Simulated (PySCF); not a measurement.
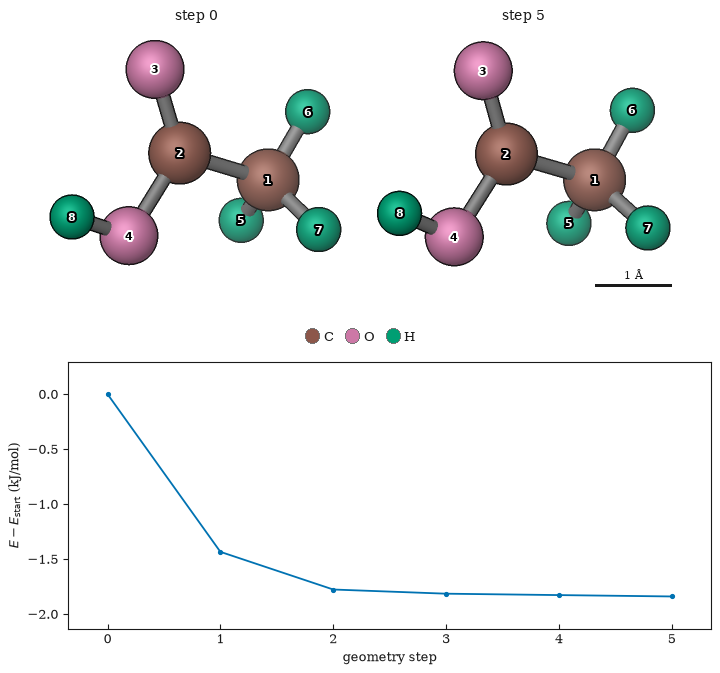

First and last geometry of a relaxation of C2H4O2, with the history of the run. The picture is a ball-and-stick view, seen from a free direction.

The start comes from GFN2-xTB.

All numbers below come from PySCF, PBE0-D3(BJ)/def2-SVP geometry optimisation, gas phase. 

Q: Read the history and describe the run.

A: It converged. The largest moves after the best rigid fit, 0.053 Å, are those of O3 and H8. By element the largest moves are O 0.053 Å, H 0.053 Å, C 0.015 Å. Near-neighbour distances that change, for instance: C1–H5 1.087 → 1.099 Å. Among the angles between lasting bonds that change: C2–O4–H8 110.5° → 106.2°. Over 5 geometry steps the energy falls by 1.84 kJ/mol. The run took of the order of 8 core-seconds on a shared host.

| step | E − E(0), kJ/mol |
| --- | --- |
| 0 | 0.00 |
| 1 | -1.43 |
| 2 | -1.78 |
| 3 | -1.81 |
| 4 | -1.83 |
| 5 | -1.84 |
